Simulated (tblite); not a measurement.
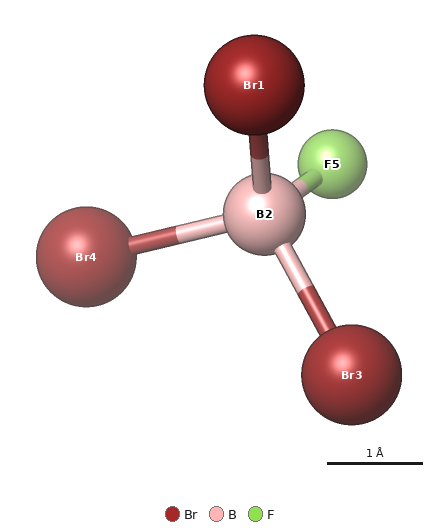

**Figure 1.** The structure (ball-and-stick view, seen at a tilt; atoms are numbered from 1 in the order of the input).

## Run report: BBr₃F (charge −1), frequency calculation

The run: frequency calculation of BBr₃F, charge −1, SMILES F[B-](Br)(Br)Br. Method and program: GFN2-xTB harmonic vibrations, gas phase (tblite 0.8.0).

**Input file**
```
{"job": {"kind": "ir", "xc": "GFN2-xTB", "basis": "xTB"}, "charge": -1, "multiplicity": 1}
Br     1.855337    -0.411807    -0.446567
B     -0.003690     0.141369     0.166890
Br    -0.696729     1.646809    -1.013732
Br    -1.265010    -1.452084     0.057781
F      0.058889     0.574376     1.452734
```

The first line tells a small driver script what to run in tblite; the rest is the geometry in Å.

Launch command:
```bash
OMP_NUM_THREADS=1 python <driver script> task.json out
```

**The program's output**
```
mode    cm-1     km/mol
  1     116.4      2.75
  2     116.4      2.69
  3     171.5      4.48
  4     237.6     12.55
  5     237.7     12.51
  6     336.5      7.76
  7     521.6     93.65
  8     522.2     93.47
  9     999.3    286.78
ZPE 19.495  H(298)-E 39.525  G(298)-E -67.514 kJ/mol  S 359.01 J/(mol K)
```

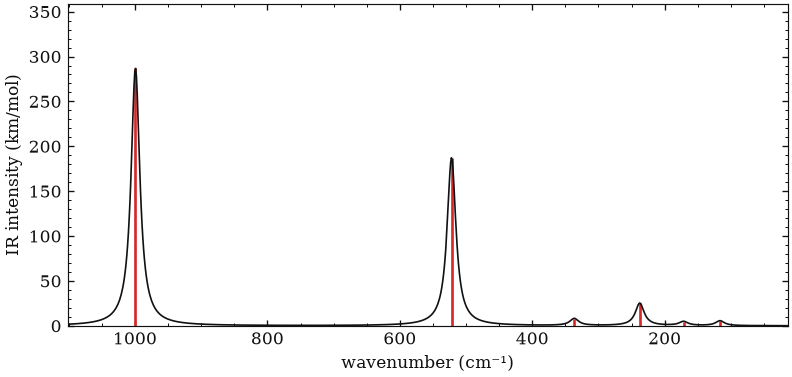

**Figure 2.** Harmonic infrared spectrum, unscaled: sticks (degenerate modes added up, dark ones marked on the axis) with a Lorentzian envelope of 16 cm⁻¹ full width, scaled to the tallest stick. 9 modes from 116 to 999 cm⁻¹, none imaginary. The strongest line is at 999 cm⁻¹ (287 km/mol). All modes, in cm⁻¹ (km/mol): 116 (2.8), 116 (2.7), 172 (4.5), 238 (12.6), 238 (12.5), 336 (7.8), 522 (94), 522 (93), 999 (287).

**Results in brief**

```json
{"quantity": "outcome", "value": "converged"}
{"quantity": "total energy", "value": "−507.6774 eV"}
{"quantity": "zero-point energy", "value": "4.6590 kcal/mol"}
{"quantity": "hardware", "value": "1 CPU thread, shared host"}
{"quantity": "peak memory", "value": "0.3 GiB"}
```

The GFN2-xTB harmonic vibrations run behind this (5 atoms in its input) took 0.15 s of wall time on one thread of Arm Neoverse V1. The machine was shared with other jobs, which can slow a run.
